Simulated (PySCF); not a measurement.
**C$_{6}$H$_{6}$ClSi (SMILES [SiH2]c1ccc(Cl)cc1) (doublet): density, localisation and related maps**

```xyz
14

Si    2.6672    0.0116   -0.1706
C     0.8381    0.0037   -0.0565
C     0.1073    1.2004    0.0677
C    -1.2653    1.1990    0.1614
C    -1.9525   -0.0087    0.1332
Cl   -3.6802   -0.0191    0.2458
C    -1.2641   -1.2101    0.0147
C     0.1083   -1.1998   -0.0781
H     3.3945    1.2634   -0.1730
H     3.3927   -1.2292   -0.3404
H     0.6365    2.1423    0.0902
H    -1.8112    2.1252    0.2567
H    -1.8092   -2.1414   -0.0038
H     0.6370   -2.1378   -0.1696
```

Geometry: GFN2-xTB.

Computed with UKS B3LYP, pcH-1 on C Cl H Si, non-relativistic, mean-field spin-orbit, GIAO (PySCF 2.14.0, density-fitted response routines).

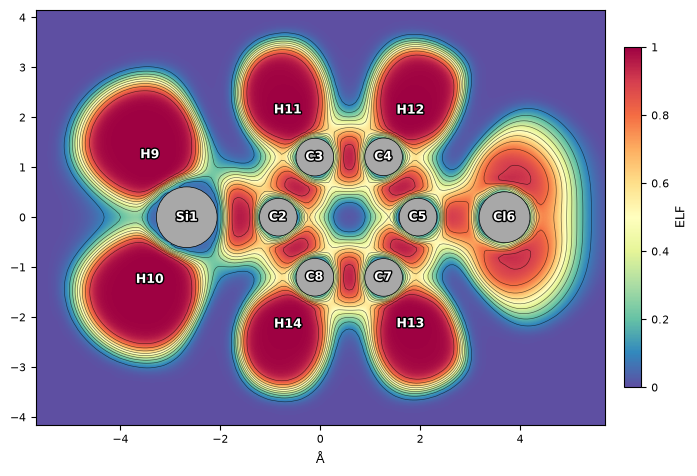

Figure 1. Electron localisation function on the molecular plane. Grey discs cover the atomic cores.

**Read the bonding off the picture.**

Atoms in the plane: Si, C, Cl and H.
C–C (1.38 Å): the ELF peaks at about 0.95 between the atoms (a covalent bond).
C–Cl (1.73 Å): the ELF peaks at about 0.90 between the atoms: localised, covalent bonding.
C–Si (1.83 Å): the ELF peaks at about 0.95 between the atoms, as expected for a covalent bond.
C–H (1.08 Å): the ELF climbs to about 1 towards the hydrogen, as it does in any bond to H; a covalent bond by its length.
Si–H (1.45 Å): the ELF climbs to about 1 towards the hydrogen.
The ELF also peaks beside Cl6, away from the bonds: non-bonding electrons, paired or unpaired.

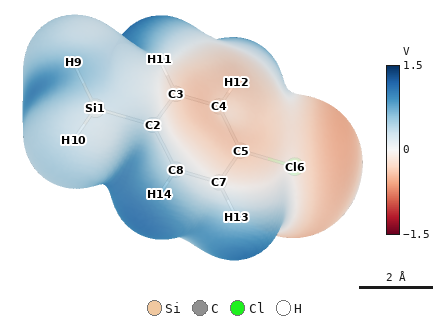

Figure 2. The electrostatic potential painted on the density surface at 0.002 e/bohr³, seen at a tilt; the colour scale runs from red (negative) to blue (positive).

**Describe the electrostatic potential map.**

The most negative region (about −0.5 V) lies over Cl6, the most positive (about +1.1 V) over H11, H12, H13 and H14. Cl6 shows a σ-hole: about +0.4 V at the tip opposite its bond, against about −0.4 V on its flanks.

Cost: the PySCF run behind this (14 atoms in its input) took 44 s on one thread of AMD EPYC 9B45, with a peak memory of 0.97 GiB. The host was shared, so the time is rough.
